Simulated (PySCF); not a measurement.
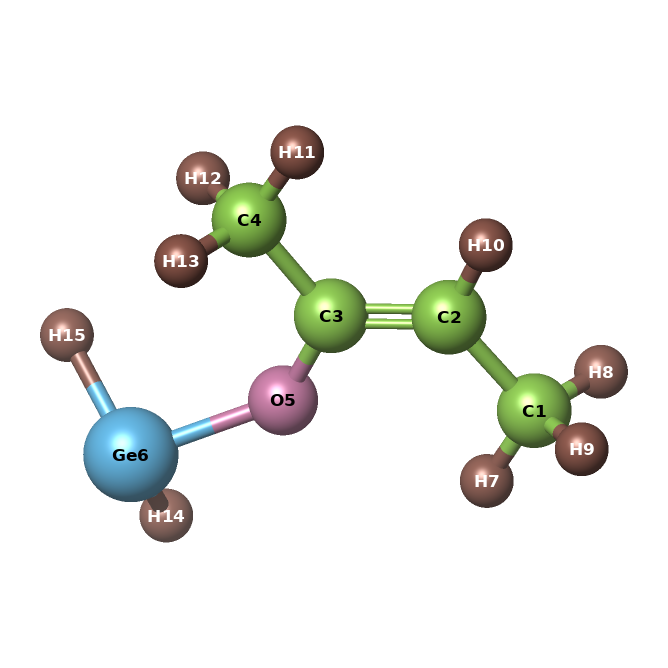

State: neutral, doublet. Computed geometry: GFN2-xTB optimisation. No frequency run is at hand to confirm it as a minimum. Method: UKS B3LYP, def2-TZVP-core on Ge, pcH-1 on C H O, non-relativistic (PySCF 2.14.0).

Give the isotropic hyperfine couplings (Fermi-contact term alone) of C1, C2, C3, C4, O5, H7, H8, H9, H10, H11, H12, H13, H14, H15.

| atom | isotope | a_iso (MHz) |
| --- | --- | --- |
| C1 | 13C | −7.5 |
| C2 | 13C | 18.0 |
| C3 | 13C | −18.0 |
| C4 | 13C | 1.0 |
| O5 | 17O | −14.6 |
| H7 | 1H | 0.8 |
| H8 | 1H | 29.4 |
| H9 | 1H | 23.7 |
| H10 | 1H | −14.8 |
| H11 | 1H | −0.9 |
| H12 | 1H | −1.4 |
| H13 | 1H | −0.2 |
| H14 | 1H | 157.4 |
| H15 | 1H | 188.4 |

The geometry is semi-empirical. Around Ge such bond lengths and angles can be off by a tenth of an ångström or more and by several degrees, and values that hang on the shape move with them.

Timing: the PySCF run behind this (15 atoms in its input) took 2.7 min (wall time) on one thread of Arm Neoverse V2, with a peak memory of 1.2 GiB. The host was shared with other jobs, which can slow a run.
